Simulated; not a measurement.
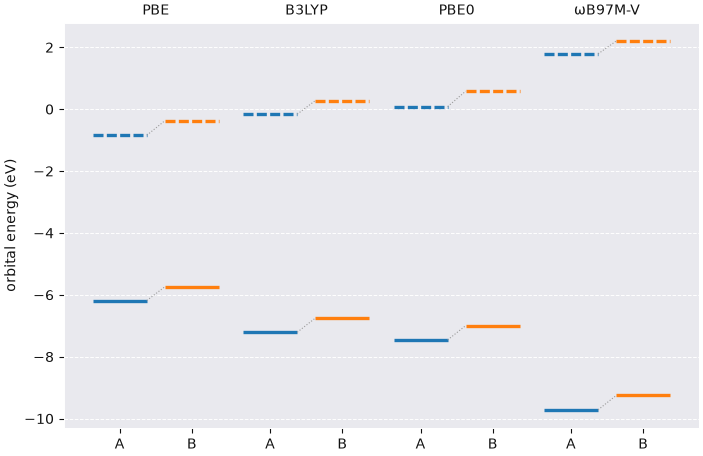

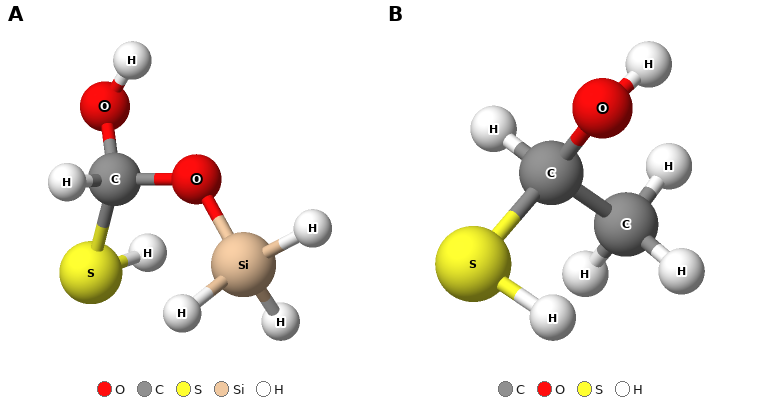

One change: A, CH₆O₂SSi (SMILES O[C@@H](S)O[SiH3]), becomes B, C₂H₆OS (SMILES C[C@H](O)S). SiH₃O (bound through O) on C is replaced by CH₃. HOMO (solid) and LUMO (dashed) computed in def2-TZVPP at PBE0-D4/def2-TZVP geometries, both minima by their frequencies, gas phase. Empty levels above zero depend strongly on the basis.

### What does the change do to HOMO and LUMO?

PBE: the HOMO rises by 0.45 eV, the LUMO rises by 0.47 eV, and the separation goes from 5.34 to 5.36 eV. B3LYP: the HOMO rises by 0.46 eV, the LUMO rises by 0.44 eV, and the separation goes from 7.05 to 7.03 eV. PBE0: the HOMO rises by 0.46 eV, the LUMO rises by 0.50 eV, and the separation goes from 7.54 to 7.58 eV. ωB97M-V: the HOMO rises by 0.46 eV, the LUMO rises by 0.41 eV, and the separation goes from 11.50 to 11.45 eV.

### Do the functionals agree on the effect?

They agree on the direction for both levels; the HOMO shift lies between 0.45 and 0.46 eV and the LUMO shift between 0.41 and 0.50 eV, while the separations themselves differ by up to 6.2 eV between functionals.

Caveats: one conformer of each flexible molecule.
